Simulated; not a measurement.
# Electrostatic potential of Na/Mo(110)

A slab of Na/Mo(110) between vacuum on both sides (PBE, 6 × 6 k-points in the plane). The curve is the electrostatic potential energy of an electron, averaged over planes parallel to the surface; zero is the Fermi level.

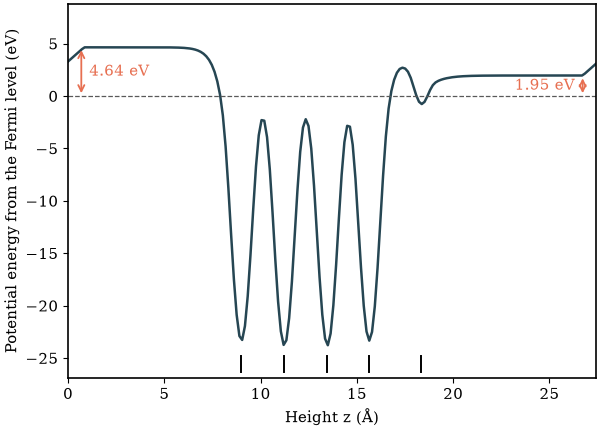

Away from the slab the potential is flat, and its height above the Fermi level is the work function: 1.95 eV on the upper face and 4.64 eV on the lower one. The difference of 2.69 eV is the step that the slab's dipole makes between its two sides. The kink at the cell's edge is the counter-step of the dipole correction. The ticks at the foot mark the five atomic layers, the adsorbate among them, 9.3 Å from the first to the last. There is one Na atom to 28.1 Å² of surface. Na sits on the upper face alone, in hollows; whether it would rather sit elsewhere isn't told here. The lower face is bare. Near the atoms the curve depends on how their cores are smoothed; only its flat parts count here. With so few layers the work function can still change by about a tenth of an eV as the slab grows.

Unless a measurement is named, the values are calculated.

The run (relaxation of atoms and DOS, PBE, NaMo16, 17 atoms, k-mesh 6×6×1, cutoff 420 eV) took 5.3 min on 4 threads of Arm Neoverse V2, shared host.
